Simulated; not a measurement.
System: CH$_{3}$AlFO (SMILES [CH2+][O][AlH][F]) (charge +1).

```csv
atom,x (Å),y (Å),z (Å)
C,-1.1021,-0.2377,0.0450
Al,-0.2801,-2.5567,-1.7753
F,1.3158,-2.3170,-2.0420
O,-0.8016,-1.1771,-0.6843
H,-1.4480,0.7169,-0.3949
H,-1.0299,-0.3440,1.1440
H,-1.4213,-3.5283,-2.1356
```

Geometry: B3LYP-D3(BJ)/def2-SVP.

Theory: isolated molecule in a Gaussian basis; Kohn-Sham density functional theory, functional PBE0.

Q: Predict the electron density and electron localisation function between the atoms.

A: C–O (1.23 Å): ρ is about 3.2 e/Å³ halfway; the ELF peaks at about 0.85 between the atoms; a short, multiple covalent bond.
Al–F (1.64 Å): ρ at the midpoint is about 0.97 e/Å³; the ELF peaks at about 0.85 in the valence shell of F, 0.6 Å from its nucleus, and is about 0.30 at the midpoint.
Al–O (1.83 Å): ρ at the midpoint is about 0.58 e/Å³; the ELF peaks at about 0.85 in the valence shell of O, 0.6 Å from its nucleus, and is about 0.45 at the midpoint.
Al–H (1.54 Å): ρ is about 0.63 e/Å³ halfway; the ELF climbs to about 1 towards the hydrogen.

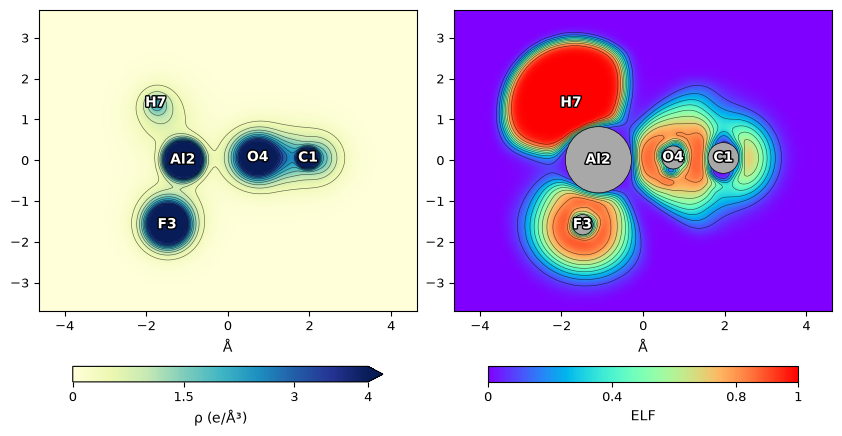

Computed electron density and electron localisation function on the plane of atoms F3, Al2 and O4, in this order. Grey discs cover the atomic cores in the ELF map. 

The run behind this (7 atoms in its input) took 17 s (wall time) on one thread of AMD EPYC (Zen 3). Command: `dft run input.yaml --threads 1 --pin off --max-ram 2610MiB --events-out events.jsonl --progress --plain --runs-dir runs`. The host was shared, and the program was a development build.
